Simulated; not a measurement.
The neutral copernicium atom in the configuration [Rn] 5f14 6d10 7s2. It is put inside a hard spherical wall of varying radius. All numbers are computed, not measured: scalar-relativistic Kohn-Sham, PBE, spin-polarised, spherical densities, finite nucleus (the in-house radial solver). Wanted, and plotted below: the pressure on the wall (left axis) and the energy above the free species (right axis).

The pressure grows from 0.00081 GPa at 10 bohr through 0.032 GPa at 8 bohr to 310 GPa at 3.5 bohr, and the energy above the free species from 0.000577 eV through 0.0147 eV to 24.2 eV. The pressure is −dE/dV with V = 4πR³/3.

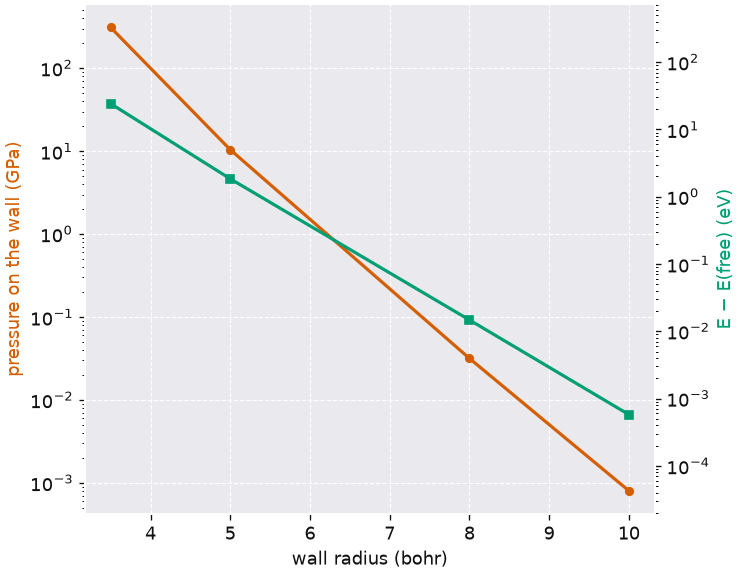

Timing: 8 timed runs behind this took 0.32 to 0.38 s of wall time each (median 0.36 s), on one thread (processor not recorded).
